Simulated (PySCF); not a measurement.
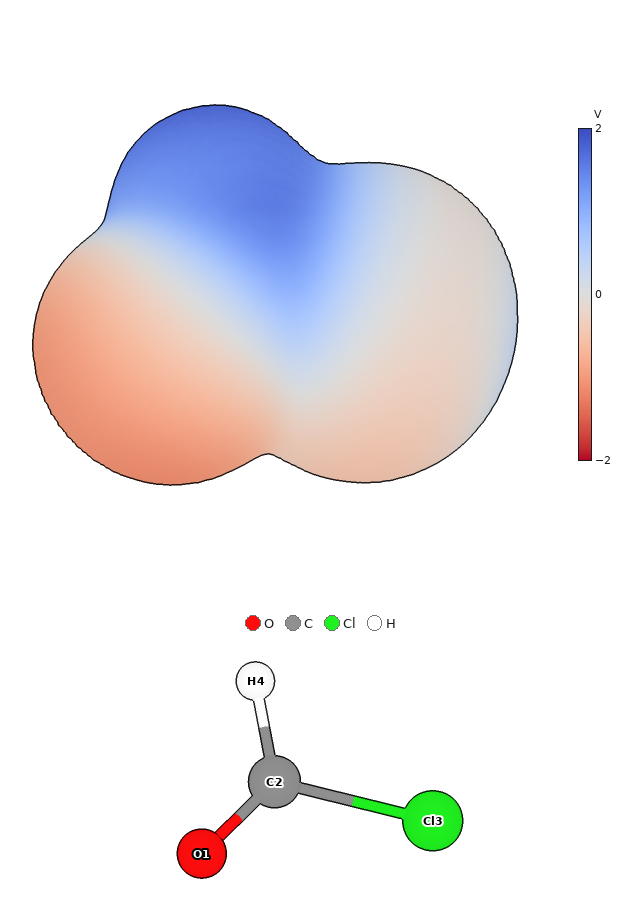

The picture shows: CHClO (SMILES O=CCl). The electrostatic potential painted on the density surface at 0.002 e/bohr³, seen at a tilt; the colour scale runs from red (negative) to blue (positive). The bare structure is drawn below in the same view.

Geometry: PBE0-D3(BJ)/def2-SVP.

These are results of PBE0/pcSseg-1, SCF density, gas phase, non-relativistic in PySCF, not measurements.

```yaml
atoms:
  - { symbol: O, position_ang: [-0.3224, -0.8482, 0.0471] }
  - { symbol: C, position_ang: [0.3912, 0.0899, 0.0256] }
  - { symbol: Cl, position_ang: [2.1532, -0.0094, 0.0101] }
  - { symbol: H, position_ang: [0.0752, 1.1531, 0.0157] }
```

Which sites attract a positive test charge, and which a negative one?

Answer. A positive charge is drawn to the negative regions and a negative charge to the positive ones. The most negative region (about −1.1 V) lies over O1, the most positive (about +1.8 V) over H4. Cl3 shows a σ-hole: about +0.5 V at the tip opposite its bond, against about −0.1 V on its flanks. O1 is a likely acceptor of a hydrogen bond.

What dipole moment does the calculation give?

Answer. Its dipole moment is 1.93 D.

The PBE0/pcSseg-1 NMR shielding run behind this (4 atoms in its input) took 3.3 s on one thread of Arm Neoverse V1, with a peak memory of 0.3 GiB. The host was shared with other jobs.
